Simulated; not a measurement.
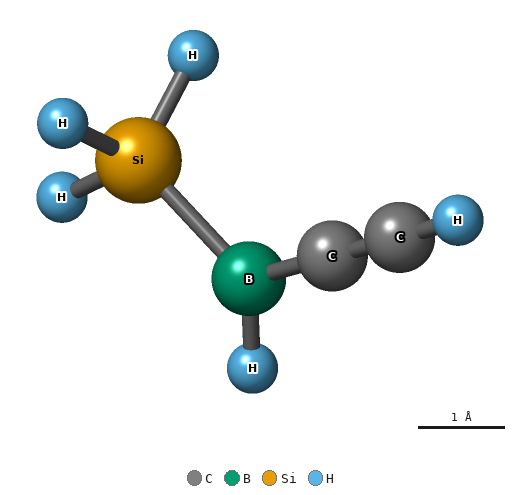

The input geometry (ball-and-stick view, seen at a tilt). Bond lengths as drawn: B–C 1.49 Å, B–H 1.17 Å, B–Si 1.97 Å, C–C 1.21 Å, C–H 1.05 Å and H–Si 1.47 Å.

# Geometry relaxation of C2H5BSi

The run: geometry relaxation of C2H5BSi, SMILES C#CB[SiH3]. Method and program: RHF/def2-SVP.

It belongs to a series of runs on one base structure; here: end point B relaxed.

What the program printed:
```
The last accepted step is kept in [file] (removed where the run ends without a failure and the disk answers)
Engine: dft, x86_64-unknown-linux-gnu
Functional definition: HF
  exchange = exact_x
  correlation = 0
940 factors; integrals over basis functions are off by at most 3.6e-4 eV
mean field evaluation 1: about -10664.8403 eV, gradient 2.3e1 eV
mean field evaluation 2: about -10664.9483 eV, gradient 2.3e1 eV
mean field evaluation 4: about -10667.0198 eV, gradient 3.2e0 eV
mean field evaluation 8: about -10667.0629 eV, gradient 8.9e-4 eV
mean field -10667.06290349 eV, -392.0073313085 hartree, gradient 2.1e-5 eV, S^2 0.000000; 0 other end points of the search recorded, 0 dependent functions left out
the calculation of the forces begins
reference -10667.06290349 eV, -392.0073313085 hartree; 18, 18 occupied and 67, 67 virtual orbitals, 940 factors
relax step   1: F+E_penalty+E_count = -10667.06290349 eV  Δ(F+E_penalty+E_count) = +0.000e0 eV  max|allowed force component| = 1.839e0 eV/Å  Δτ_max = 0.0000 Å  (38 SCF iters, accepted)
these checks for a lower state are left out or cut short: starts, cluster_reference, orbital_swaps, neighbouring_geometries, increment
940 factors; integrals over basis functions are off by at most 4.0e-4 eV
mean field evaluation 16: about -10667.1729 eV, gradient 6.3e-3 eV
mean field -10667.17285734 eV, -392.0113720378 hartree, gradient 8.0e-5 eV, S^2 0.000000; 0 other end points of the search recorded, 0 dependent functions left out
the calculation of the forces begins
reference -10667.17285734 eV, -392.0113720378 hartree; 18, 18 occupied and 67, 67 virtual orbitals, 940 factors
relax step   2: F+E_penalty+E_count = -10667.17285734 eV  Δ(F+E_penalty+E_count) = -1.100e-1 eV  max|allowed force component| = 3.394e-1 eV/Å  Δτ_max = 0.0728 Å  (37 SCF iters, accepted)
these checks for a lower state are left out or cut short: starts, cluster_reference, orbital_swaps, neighbouring_geometries, increment
940 factors; integrals over basis functions are off by at most 4.0e-4 eV
mean field -10667.18304956 eV, -392.0117465949 hartree, gradient 7.7e-5 eV, S^2 0.000000; 0 other end points of the search recorded, 0 dependent functions left out
the calculation of the forces begins
reference -10667.18304956 eV, -392.0117465949 hartree; 18, 18 occupied and 67, 67 virtual orbitals, 940 factors
relax step   3: F+E_penalty+E_count = -10667.18304956 eV  Δ(F+E_penalty+E_count) = -1.019e-2 eV  max|allowed force component| = 1.524e-1 eV/Å  Δτ_max = 0.0404 Å  (41 SCF iters, accepted)
these checks for a lower state are left out or cut short: starts, cluster_reference, orbital_swaps, neighbouring_geometries, increment
940 factors; integrals over basis functions are off by at most 4.0e-4 eV
mean field evaluation 32: about -10667.1846 eV, gradient 7.6e-5 eV
mean field -10667.18464520 eV, -392.0118052336 hartree, gradient 7.6e-5 eV, S^2 0.000000; 0 other end points of the search recorded, 0 dependent functions left out
the calculation of the forces begins
reference -10667.18464520 eV, -392.0118052336 hartree; 18, 18 occupied and 67, 67 virtual orbitals, 940 factors
relax step   4: F+E_penalty+E_count = -10667.18464520 eV  Δ(F+E_penalty+E_count) = -1.596e-3 eV  max|allowed force component| = 3.610e-2 eV/Å  Δτ_max = 0.0206 Å  (40 SCF iters, accepted)
these checks for a lower state are left out or cut short: starts, cluster_reference, orbital_swaps, neighbouring_geometries, increment
940 factors; integrals over basis functions are off by at most 4.0e-4 eV
mean field -10667.18481334 eV, -392.0118114127 hartree, gradient 1.5e-5 eV, S^2 0.000000; 0 other end points of the search recorded, 0 dependent functions left out
the calculation of the forces begins
reference -10667.18481334 eV, -392.0118114127 hartree; 18, 18 occupied and 67, 67 virtual orbitals, 940 factors
relax step   5: F+E_penalty+E_count = -10667.18481334 eV  Δ(F+E_penalty+E_count) = -1.681e-4 eV  max|allowed force component| = 1.719e-2 eV/Å  Δτ_max = 0.0054 Å  (30 SCF iters, accepted)
these checks for a lower state are left out or cut short: starts, cluster_reference, orbital_swaps, neighbouring_geometries, increment
940 factors; integrals over basis functions are off by at most 4.0e-4 eV
mean field -10667.18482398 eV, -392.0118118039 hartree, gradient 1.2e-5 eV, S^2 0.000000; 0 other end points of the search recorded, 0 dependent functions left out
the calculation of the forces begins
reference -10667.18482398 eV, -392.0118118039 hartree; 18, 18 occupied and 67, 67 virtual orbitals, 940 factors
relax step   6: F+E_penalty+E_count = -10667.18482398 eV  Δ(F+E_penalty+E_count) = -1.064e-5 eV  max|allowed force component| = 8.886e-3 eV/Å  Δτ_max = 0.0021 Å  (30 SCF iters, accepted)
```

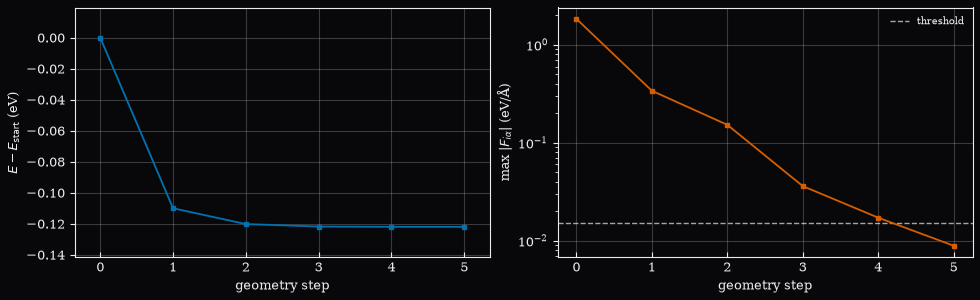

Progress of the relaxation, step by step (the first geometry is step 0 here and step 1 in the log).

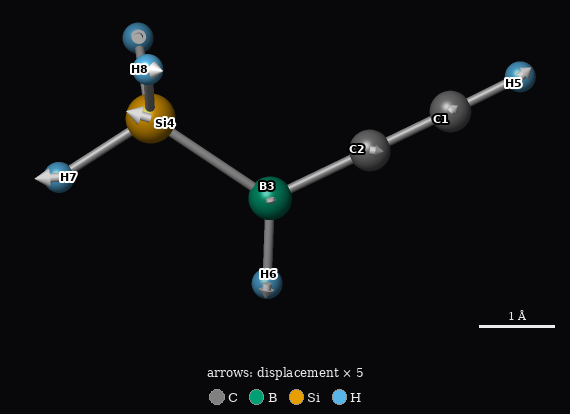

The starting structure with the displacements as white arrows, magnified 5 times (ball-and-stick view, seen at a tilt). The two geometries are laid on each other by the best rigid fit. Si4 moves most after the best rigid fit: 0.070 Å. By element the largest moves are Si 0.070 Å, H 0.067 Å, C 0.038 Å, B 0.019 Å. Among the contacts that change: B3–Si4 1.967 → 2.048 Å, C2–B3 1.492 → 1.528 Å, B3–H6 1.174 → 1.199 Å, Si4–H8 1.472 → 1.486 Å. Among the angles that change: B3–Si4–H8 114.5° → 109.9°, B3–Si4–H9 112.8° → 109.6°, H7–Si4–H8 105.2° → 108.3°. Over 5 geometry steps the energy falls by 0.122 eV. Largest force component: 1.8 eV/Å at the start, 0.0089 eV/Å at the end. (Atoms are counted from 1 in the order of the input.)

```
940 factors; integrals over basis functions are off by at most 4.0e-4 eV
mean field -10667.18482398 eV, -392.0118118039 hartree, gradient 1.2e-5 eV, S^2 0.000000; 1 other end points of the search recorded, 0 dependent functions left out
the calculation of the forces begins
reference -10667.18482398 eV, -392.0118118039 hartree; 18, 18 occupied and 67, 67 virtual orbitals, 940 factors
Total energy: -10667.18482398 eV, -392.0118118039 hartree
Atom 0 at     0.246672     2.535993    -0.264608 Å, force    -0.002649     0.008886    -0.001967 eV/Å
Atom 1 at     0.521936     1.391593    -0.023016 Å, force     0.000234    -0.008833     0.001625 eV/Å
Atom 2 at     0.838543    -0.073824     0.274534 Å, force     0.002381    -0.001267     0.000170 eV/Å
Atom 3 at    -0.598712    -1.508224     0.011025 Å, force     0.000172    -0.000040     0.000342 eV/Å
Atom 4 at     0.007858     3.553000    -0.477493 Å, force     0.000256     0.000659     0.000102 eV/Å
Atom 5 at     1.942402    -0.341042     0.658141 Å, force     0.000322     0.000406     0.000122 eV/Å
Atom 6 at    -0.113315    -2.863071     0.375187 Å, force    -0.000660    -0.000682    -0.000175 eV/Å
Atom 7 at    -1.784826    -1.195794     0.850207 Å, force    -0.000088     0.000795    -0.000391 eV/Å
Atom 8 at    -1.025668    -1.532412    -1.412536 Å, force     0.000030     0.000075     0.000173 eV/Å
Dipole moment:     0.025848     0.228195    -0.021704 e Å
```

Trajectory as extended XYZ (Å, eV, eV/Å), 6 frames, from step=1 to step=6:
```
9
Properties=species:S:1:pos:R:3:forces:R:3 step=1 energy=-10667.06290
C     0.2587    2.5133   -0.2606    0.2205  -1.3119   0.2304
C     0.5125    1.3552   -0.0249   -0.2579   1.8392  -0.3276
B     0.8206   -0.0749    0.2691    0.3521   0.1113   0.1506
Si   -0.5674   -1.4457    0.0184   -0.8964  -1.2489  -0.1600
H     0.0279    3.5181   -0.4719   -0.1237   0.6071  -0.1146
H     1.9026   -0.3292    0.6474    0.6018  -0.2021   0.2038
H    -0.0998   -2.7977    0.3657    0.2203  -0.2590   0.0999
H    -1.7822   -1.2387    0.8225   -0.1661   0.3024   0.2892
H    -1.0380   -1.5342   -1.3743    0.0495   0.1619  -0.3717
9
Properties=species:S:1:pos:R:3:forces:R:3 step=2 energy=-10667.17286
C     0.2588    2.5361   -0.2633   -0.0386  -0.0753  -0.0143
C     0.5040    1.3840   -0.0256   -0.0730   0.3394  -0.0233
B     0.8015   -0.0718    0.2757    0.2701  -0.1428  -0.0012
Si   -0.5933   -1.5136    0.0154   -0.2604  -0.0606  -0.0348
H     0.0330    3.5537   -0.4787    0.0019   0.0837  -0.0080
H     1.9030   -0.3435    0.6439    0.1663  -0.0057   0.0905
H    -0.0832   -2.8615    0.3747   -0.0451   0.0134  -0.0107
H    -1.7767   -1.1970    0.8627    0.0058  -0.0928  -0.0519
H    -1.0121   -1.5202   -1.4134   -0.0270  -0.0593   0.0538
9
Properties=species:S:1:pos:R:3:forces:R:3 step=3 energy=-10667.18305
C     0.2575    2.5429   -0.2632   -0.0537   0.0149  -0.0313
C     0.5173    1.3930   -0.0306    0.0479   0.0295  -0.0275
B     0.8347   -0.0719    0.2617   -0.0290  -0.0179   0.1524
Si   -0.6014   -1.5115    0.0133   -0.0170  -0.0185  -0.0654
H     0.0205    3.5611   -0.4743    0.0166  -0.0098   0.0153
H     1.9343   -0.3315    0.6666   -0.0183  -0.0122  -0.0575
H    -0.1034   -2.8631    0.3739   -0.0056   0.0041   0.0014
H    -1.7927   -1.2143    0.8552    0.0602   0.0172  -0.0206
H    -1.0319   -1.5384   -1.4112   -0.0011  -0.0074   0.0334
9
Properties=species:S:1:pos:R:3:forces:R:3 step=4 energy=-10667.18464
C     0.2468    2.5354   -0.2655   -0.0029   0.0361  -0.0034
C     0.5267    1.3926   -0.0223   -0.0189  -0.0285  -0.0008
B     0.8393   -0.0734    0.2754    0.0015  -0.0161   0.0002
Si   -0.5997   -1.5071    0.0106    0.0336   0.0295   0.0125
H     0.0032    3.5513   -0.4794    0.0062  -0.0062   0.0012
H     1.9414   -0.3455    0.6597    0.0096   0.0048   0.0032
H    -0.1133   -2.8602    0.3738    0.0084  -0.0275   0.0033
H    -1.7839   -1.1972    0.8508   -0.0251   0.0099   0.0125
H    -1.0256   -1.5296   -1.4116   -0.0124  -0.0020  -0.0288
9
Properties=species:S:1:pos:R:3:forces:R:3 step=5 energy=-10667.18481
C     0.2471    2.5367   -0.2652    0.0011  -0.0172   0.0024
C     0.5220    1.3920   -0.0233   -0.0003   0.0093  -0.0003
B     0.8384   -0.0736    0.2750   -0.0040   0.0011  -0.0022
Si   -0.5987   -1.5082    0.0110    0.0004  -0.0032   0.0005
H     0.0080    3.5535   -0.4786    0.0015   0.0001   0.0006
H     1.9415   -0.3421    0.6596    0.0031   0.0053   0.0004
H    -0.1127   -2.8633    0.3738   -0.0002   0.0018  -0.0011
H    -1.7844   -1.1975    0.8513   -0.0011   0.0025  -0.0003
H    -1.0264   -1.5314   -1.4123   -0.0005   0.0003  -0.0001
9
Properties=species:S:1:pos:R:3:forces:R:3 step=6 energy=-10667.18482
C     0.2467    2.5360   -0.2646   -0.0026   0.0089  -0.0020
C     0.5219    1.3916   -0.0230    0.0002  -0.0088   0.0016
B     0.8385   -0.0738    0.2745    0.0024  -0.0013   0.0002
Si   -0.5987   -1.5082    0.0110    0.0002   0.0000   0.0003
H     0.0079    3.5530   -0.4775    0.0003   0.0007   0.0001
H     1.9424   -0.3410    0.6581    0.0003   0.0004   0.0001
H    -0.1133   -2.8631    0.3752   -0.0007  -0.0007  -0.0002
H    -1.7848   -1.1958    0.8502   -0.0001   0.0008  -0.0004
H    -1.0257   -1.5324   -1.4125    0.0000   0.0001   0.0002
```

This output came from the following input.

Input:
```yaml
crystal:
  periodic: [false, false, false]
  atoms:
    - { symbol: C, position_ang: [0.25875, 2.51335, -0.26058] }
    - { symbol: C, position_ang: [0.51249, 1.3552, -0.02486] }
    - { symbol: B, position_ang: [0.82055, -0.07492, 0.26913] }
    - { symbol: Si, position_ang: [-0.56735, -1.44567, 0.01839] }
    - { symbol: H, position_ang: [0.02791, 3.51805, -0.47191] }
    - { symbol: H, position_ang: [1.9026, -0.3292, 0.64739] }
    - { symbol: H, position_ang: [-0.09984, -2.79769, 0.3657] }
    - { symbol: H, position_ang: [-1.7822, -1.23868, 0.82253] }
    - { symbol: H, position_ang: [-1.03802, -1.53422, -1.37435] }
basis:
  gaussian: { orbitals: def2-SVP }
hamiltonian:
  xc: hf
relax:
  f_tol: 0.015
  max_steps: 40
```

Launch command:
```bash
dft run input.yaml --threads 1 --pin off --max-ram 2048MiB --backend cpu --events-out ev --progress --plain --runs-dir out
```

Summary:

| quantity | value |
| --- | --- |
| outcome | converged |
| total energy | −10667.1848 eV |
| mean-field energy | −10667.1848 eV |
| largest force (length of the vector) at the end | 0.009 eV/Å |
| hardware | 1 thread of Intel Xeon @ 2.70GHz, 189 GiB of memory available, shared host |
| wall time | 20 s |
| peak memory | 0.15 GiB |
